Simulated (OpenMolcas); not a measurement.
Run report: CH (charge +1), single-point calculation

The run: single-point calculation of CH, charge +1. Method and program: HF/6-31G*, RHF (OpenMolcas 26.06).

The geometry is that of the parent species in another charge or spin state. The geometry comes from this level: PBE0-D4/def2-TZVP.

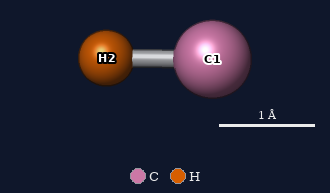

**Figure 1.** The input geometry (ball-and-stick view, seen on its broad side; atoms are numbered from 1 in the order of the input). Bond lengths as drawn: C–H 1.12 Å.

## Input
```
* CH Hartree-Fock
>>> EXPORT MOLCAS_PRINT=2
&GATEWAY
BasLib=$CurrDir
Coord
2
angstrom
C        0.000000       0.000000      -0.004060
H        0.000000       0.000000       1.118400
Basis=6-31Gs
Group=NoSym
&SEWARD
&SCF
Charge=1
PrOrbitals=1 1
```

Hardware: 1 thread of Arm Neoverse V1, 24 GiB of memory available, shared host.

Launch command:
```bash
export MOLCAS_MEM=1860
pymolcas step1.inp > step1.log
```

## Output
```
--- Start Module: gateway ---

                                              &GATEWAY

                       available to each process: 1.9 GB of memory, 1 thread

 Basis Set     1 Label: C.6-31GS
 Basis set is read from library:.
 basistype.tbl is not found

 Basis Set     2 Label: H.6-31GS
 Basis set is read from library:.
 basistype.tbl is not found

++    Symmetry information:
      ---------------------

                    Character Table for C1

                             E
                    a        1  x, y, xy, Rz, z, xz, Ry, yz, Rx, I
--

++    Basis set information:
      ----------------------

      Basis set label: C.6-31GS.........

      Electronic valence basis set:
      ------------------
      Associated Effective Charge   6.000000 au
      Associated Actual Charge      6.000000 au
      Nuclear Model: Point charge

      Shell  nPrim  nBasis  Cartesian Spherical Contaminant
         s      10       3        X
         p       4       2        X
         d       1       1                 X

      Basis set label: H.6-31GS.........

      Electronic valence basis set:
      ------------------
      Associated Effective Charge   1.000000 au
      Associated Actual Charge      1.000000 au
      Nuclear Model: Point charge

      Shell  nPrim  nBasis  Cartesian Spherical Contaminant
         s       4       2        X
--

++    Molecular structure info:
      -------------------------

                    ************************************************
                    **** Cartesian Coordinates / bohr, angstrom ****
                    ************************************************

     Center  Label                x              y              z                     x              y              z
        1      C1               0.000000       0.000000      -0.007672              0.000000       0.000000      -0.004060
        2      H2               0.000000       0.000000       2.113470              0.000000       0.000000       1.118400
--

            Nuclear Potential Energy              2.82866495 au

--- Stop Module: gateway /rc=_RC_ALL_IS_WELL_ ---

--- Start Module: seward ---

                                              &SEWARD

                       available to each process: 1.9 GB of memory, 1 thread

               SEWARD will generate:
                  Multipole Moment integrals up to order  2
                  Kinetic Energy integrals
                  Nuclear Attraction integrals (point charge)
                  One-Electron Hamiltonian integrals
                  Velocity integrals
                  Orbital angular momentum around (  0.0000   0.0000   0.1567 )
                  Velocity quadrupole around (  0.0000   0.0000   0.1567 )
                  Two-Electron Repulsion integrals

                   Integrals are discarded if absolute value <: 1.00E-14
                   Integral cutoff threshold is set to       <: 1.00E-16

            Nuclear Potential Energy              2.82866495 au

      Basis set specifications :
      Symmetry species         a
      Basis functions           16

--- Stop Module: seward /rc=_RC_ALL_IS_WELL_ ---

--- Start Module: scf ---

                                                &SCF

                       available to each process: 1.9 GB of memory, 1 thread

++    Input section:
      --------------

      Header of the integral files:

      Cartesian coordinates in angstrom:
      -----------------------------------------------------
      No.  Label        X            Y            Z
      -----------------------------------------------------
       1   C1         0.00000000   0.00000000  -0.00406000
       2   H2         0.00000000   0.00000000   1.11840000
      -----------------------------------------------------
      Nuclear repulsion energy =    2.82866495
--

++    Orbital specifications:
      -----------------------

      Symmetry species               1
                                     a
      Frozen orbitals                0
      Aufbau                         3
      Start temperature = 0.500
      End temperature   = 0.010
      Temperature Factor= 0.460
      Deleted orbitals               0
      Total number of orbitals      16
      Number of basis functions     16
--

      Molecular charge                           1.000

++    Optimization specifications:
      ----------------------------

      SCF Algorithm: Conventional
      Minimized density differences are used
      Number of density matrices in core                 5
      Maximum number of NDDO SCF iterations            400
      Maximum number of HF SCF iterations              400
      Threshold for SCF energy change             1.00E-09
      Threshold for density matrix                1.00E-04
      Threshold for Fock matrix                   1.50E-04
      Threshold for linear dependence             1.00E-09
      Threshold at which DIIS is turned on        1.50E-01
      Maximum depth in the DIIS procedure                5
      Maximum depth in the BFGS Hessian update          30
      Threshold at which QNR/C2DIIS is turned on  7.50E-02
      Threshold for Norm(delta) (QNR/C2DIIS)      1.00E-03
      All orbitals punched on: SCFORB
--

      Input vectors read from INPORB
      Orbital file label: *Guess orbitals

++ Convergence information
                                   SCF        iterations: Energy and convergence statistics

Iter     Tot. SCF        One-elec.       Two-elec.     Energy      Max Dij or  Max Fij      DNorm      TNorm      AccCon     Time
         Energy          Energy          Energy        Change      Delta Norm                                                in Sec.
   1   -36.630820038   -52.318938948    12.859453957   0.00E+00    1.10E-01*   2.81E-01*    2.72E+00   1.56E+01   None         0.
   2   -37.103718875   -52.817031048    12.884647220  -4.73E-01*   3.17E-02*   5.42E-02*    1.16E+00   1.56E+01   EDIIS        0.
   3   -37.543498945   -53.239007057    12.866843158  -4.40E-01*   1.26E-02*   1.82E-02*    9.39E-01   1.56E+01   EDIIS        0.
   4   -37.829039215   -53.338233495    12.680529327  -2.86E-01*   4.12E-02*   2.85E-02*    5.82E-01   1.56E+01   EDIIS        0.
   5   -37.894629872   -53.484396601    12.761101776  -6.56E-02*   1.23E-02*   1.09E-02*    1.25E-01   1.57E+01   EDIIS        0.
   6   -37.894923439   -53.505277847    12.781689456  -2.94E-04*   3.14E-03*   1.82E-03*    1.84E-02   1.57E+01   EDIIS        0.

       Fermi aufbau procedure completed!
      nOcc=    3

   7   -37.894948405   -53.506519187    12.782905828  -2.50E-05*   2.79E-04*   8.34E-04*    1.41E-03   1.57E+01   c2DIIS       0.
   8   -37.894951541   -53.507180375    12.783563881  -3.14E-06*   4.63E-05    3.31E-05     3.48E-04   1.57E+01   QNRc2DIIS    0.
   9   -37.894951547   -53.507183393    12.783566893  -5.75E-09*   2.35E-05    1.10E-05     5.48E-05   1.57E+01   QNRc2DIIS    0.
  10   -37.894951548   -53.507188991    12.783572490  -7.36E-10    7.73E-07    6.63E-07     5.24E-06   1.57E+01   QNRc2DIIS    0.

       Convergence after  10 Iterations
--

 *****************************************************************************************************************************
 *                                             SCF/KS-DFT Program, Final results                                             *
 *                                                       Final Results                                                       *
 *****************************************************************************************************************************

::    Total SCF energy                                -37.8949515478
      One-electron energy                             -53.5071889909
      Two-electron energy                              12.7835724900
      Nuclear repulsion energy                          2.8286649531
      Kinetic energy (interpolated)                    37.8296545705
      Virial theorem                                    1.0017260791
      Total spin, S(S+1)                                0.0000000000
      Total spin, S                                     0.0000000000
      Max non-diagonal density matrix element           0.0000008805
      Max non-diagonal Fock matrix element              0.0000001286

      All orbitals with orbital energies smaller than  E(LUMO)+0.5 are printed

++    Molecular orbitals:
      -------------------

      Title: SCF orbitals

      Molecular orbitals for symmetry species 1: a

          Orbital            1         2         3         4         5         6
          Energy          -11.8428   -1.2530   -0.8742   -0.3278   -0.3278   -0.0436
          Occ. No.          2.0000    2.0000    2.0000    0.0000    0.0000    0.0000

--

++    Molecular charges:
      ------------------

      Mulliken charges per centre and basis function type
      ---------------------------------------------------

                C1      H2
      1s       3.9206  0.6471
      2px      0.0000  0.0000
      2pz      1.4128  0.0000
      2py      0.0000  0.0000
      3d2+     0.0000  0.0000
      3d1+     0.0000  0.0000
      3d0      0.0195  0.0000
      3d1-     0.0000  0.0000
      3d2-     0.0000  0.0000
      Total    5.3529  0.6471

      N-E      0.6471  0.3529

      Total electronic charge=    6.000000

      Total            charge=    1.000000
--

++    Molecular properties:
      ---------------------

      Charge (e):
                      =    1.0000
      Dipole Moment (debye):
      Origin of the operator (angstrom)=    0.0000    0.0000    0.0829
                   X=  1.0862E-16               Y= -1.1422E-15               Z=  1.9673E+00           Total=  1.9673E+00
      Center of Charge (angstrom)
                     X=    0.00000000               Y=   -0.00000000               Z=    0.49247805
      Quadrupole Moment (debye*angstrom):
      Origin of the operator (angstrom)=    0.0000    0.0000    0.0829
                  XX= -3.8846E+00              XY= -7.0788E-17              XZ=  2.2221E-16              YY= -3.8846E+00
                  YZ=  8.0025E-16              ZZ= -4.4606E+00
      In traceless form (debye*angstrom)
                  XX=  2.8803E-01              XY= -1.0618E-16              XZ=  3.3332E-16              YY=  2.8803E-01
                  YZ=  1.2004E-15              ZZ= -5.7605E-01
--

--- Stop Module: scf /rc=_RC_ALL_IS_WELL_ ---

.##################.
.# Happy landing! #.
.##################.

    Timing: Wall=1.34 User=1.01 System=0.32
```

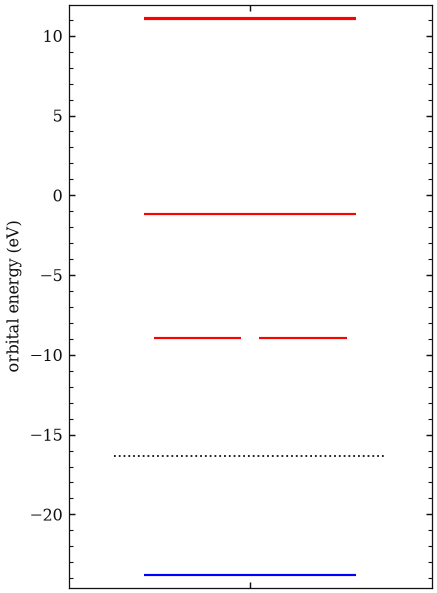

**Figure 2.** Orbital energies near the frontier; the dotted line parts filled from empty levels, and levels within 0.02 eV of each other stand side by side. Highest filled −23.79 eV, lowest empty −8.92 eV, 14.87 eV apart.

## Summary

| quantity | value |
| --- | --- |
| outcome | converged |
| total energy | −37.894952 hartree |
| basis functions | 16 |
| HOMO | −23.79 eV |
| LUMO | −8.92 eV |
| wall time | 1.6 s |
| peak memory | 0.37 GiB |
